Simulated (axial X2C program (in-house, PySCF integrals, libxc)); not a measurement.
## Run report: SrCr, relativistic diatomic calculation

SrCr, single determinant with Ω = 2 (not the lowest found). Computed at this level: PBE0, two-component X2C with atomic mean-field Coulomb and Gaunt terms, Sr dyall-cv3z, Cr dyall-cv3z (cores contracted) (axial X2C program (in-house, PySCF integrals, libxc)).

## Input file
```
{"zs": [38, 24], "q": 0, "bas": ["dyall-cv3z", "dyall-cv3z"], "levels": ["PBE0", "HF", "LDA"], "cc": true, "r0": 3.07, "thr": -1.0, "nmax": 90, "npts": 10, "nst": 2, "ntry": 6}
```

The line is the task of a batch: nuclear charges, charge, bases, the levels to run, a first guess of the distance and further settings. This report covers PBE0 with spin-orbit coupling. The log is that of the reference distance 3.357 Å, started from orbitals converged before.

Hardware: 1 thread of Arm Neoverse V2, 24 GiB of memory available, shared host.

Launched within a batch (the task file carries these settings):
```bash
python <driver script> task.json out
```

## Log
```
two-component X2C + atomic mean field  PBE0
basis functions 241  fitting functions 1292  grid points 5807
iter        total energy     max residual
   1      -4228.141855330     2.66e-05
   2      -4228.141855335     1.23e-05
converged
one-electron -6128.37223202  Coulomb 1912.60426294  exact exchange -37.98536500  xc functional -116.55797946  nuclear repulsion 143.76217348  atomic mean-field constant -1.59271526
```

## The points of the curve

| R (Å) | E (hartree) | dipole (D; origin at the first atom, positive when the second is positive) | highest filled (eV) | lowest empty (eV) |
| --- | --- | --- | --- | --- |
| 2.921 | −4228.140300 | −2.17 | −3.27 | −2.05 |
| 3.055 | −4228.142455 | −2.22 | −3.27 | −2.10 |
| 3.156 | −4228.142945 | −2.26 | −3.26 | −2.15 |
| 3.256 | −4228.142693 | −2.31 | −3.26 | −2.19 |
| 3.357 | −4228.141855 | −2.38 | −3.26 | −2.23 |
| 3.474 | −4228.140311 | −2.47 | −3.25 | −2.28 |
| 3.592 | −4228.138308 | −2.56 | −3.25 | −2.33 |
| 3.743 | −4228.135269 | −2.70 | −3.26 | −2.40 |
| 3.928 | −4228.131136 | −2.87 | −3.26 | −2.47 |

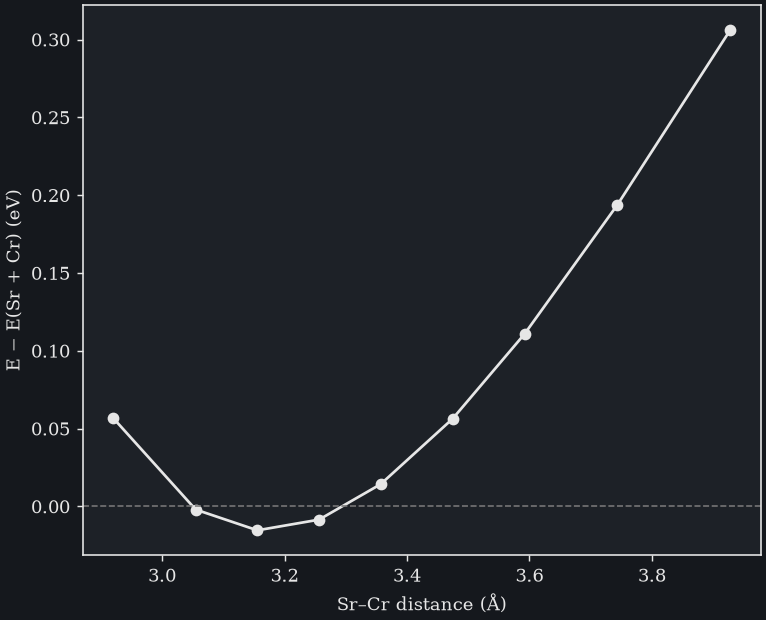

*Energy at 9 bond lengths, for one set of occupations held fixed; the line joins the points.*

A polynomial of degree 6 through 8 points gives rₑ = 3.168 Å, ωₑ = 126.7 cm⁻¹, ωₑxₑ = 0.28 cm⁻¹ and Bₑ = 0.05145 cm⁻¹. The minimum lies 0.02 eV below Sr + Cr, each computed as one determinant at the same level.

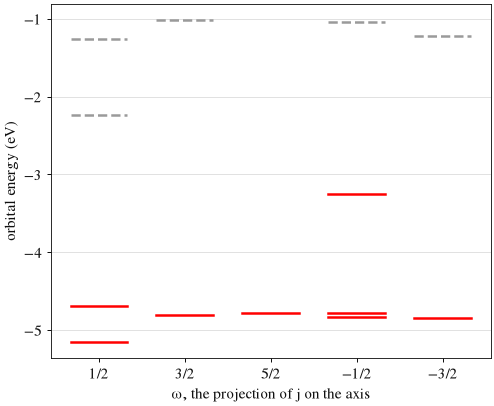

*Orbital energies near the frontier at 3.36 Å, filled (solid) and empty (dashed).*

The highest filled spinor (−1/2; 44 % Sr p, 37 % Cr s) lies at −3.26 eV, the lowest empty one (1/2; 42 % Sr s, 21 % Sr p) at −2.23 eV.

## Key numbers

```tsv
quantity	value
outcome	converged
bond length rₑ	3.168 Å
ωₑ	126.7 cm⁻¹
energy at the minimum	−4228.14295 hartree
wall time	13 s
peak memory	0.63 GiB
```

## Notes

Limits: at long range the curve rises above Sr + Cr, so this determinant doesn't dissociate to them; 9 of the 10 points asked for were kept.
